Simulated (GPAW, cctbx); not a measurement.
# TiAs: does the functional change the density? PBE, LDA, revPBE and r²SCAN

TiAs in the hexagonal space group P6₃/mmc; a = 3.663 Å and c = 6.124 Å. The same cell was run with PBE, LDA, revPBE and r²SCAN in GPAW, and the bars show how far three structure factors of the conventional cell lie from those by PBE. The geometry is the one relaxed with PBE. Core electrons are frozen as in free atoms, for r²SCAN as in those by PBE.

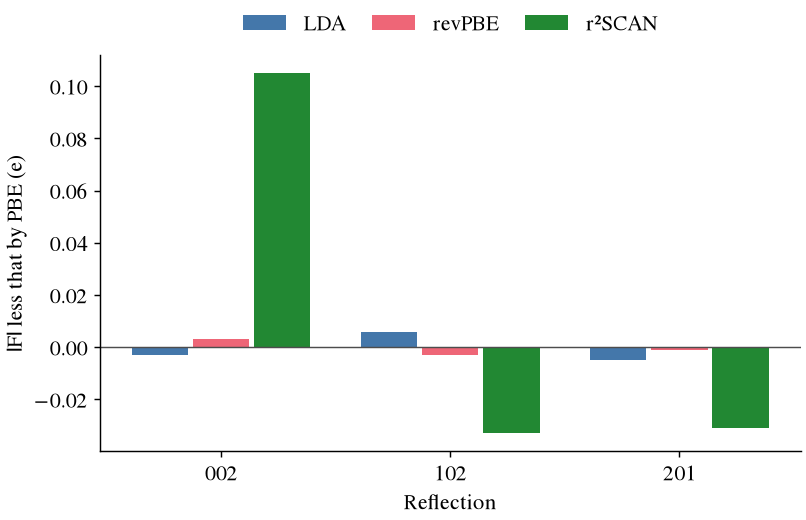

| functional | F(002) (e) | F(102) (e) | F(201) (e) |
| --- | --- | --- | --- |
| PBE | 21.501 | 55.272 | 37.649 |
| LDA | 21.498 | 55.278 | 37.644 |
| revPBE | 21.504 | 55.269 | 37.648 |
| r²SCAN | 21.606 | 55.239 | 37.618 |

The largest difference is 0.105 e, by r²SCAN on 002. For comparison, bonding itself changes |F| of 002 by 0.330 e with PBE, so the functional matters on that scale.

Unless a measurement is named, the values are calculated.

Wall times of the underlying runs (TiAs), on shared hosts:

| program | run | level | atoms | k-mesh | cutoff | hardware | runs | wall time |
| --- | --- | --- | --- | --- | --- | --- | --- | --- |
| GPAW | SCF and density | PBE | 4 | 7×7×4 | 450 eV | 4 MPI ranks of Arm Neoverse V2 | 1 | 8.6 s |
| GPAW | SCF and density | LDA | 4 | 7×7×4 | 450 eV | 4 MPI ranks of Arm Neoverse V2 | 1 | 8.3 s |
| cctbx | structure factors | – | – | – | – | 1 thread of Arm Neoverse V2 | 3 | 0.22 to 0.25 s each |
| GPAW | SCF and density | revPBE | 4 | 7×7×4 | 450 eV | 4 MPI ranks of Arm Neoverse V2 | 1 | 8.3 s |
| GPAW | SCF and density | r2SCAN | 4 | 7×7×4 | 450 eV | 4 MPI ranks of Arm Neoverse V2 | 1 | 18 s |

Each time is that of one step. Some steps read the files of earlier runs, which need not all be listed here.
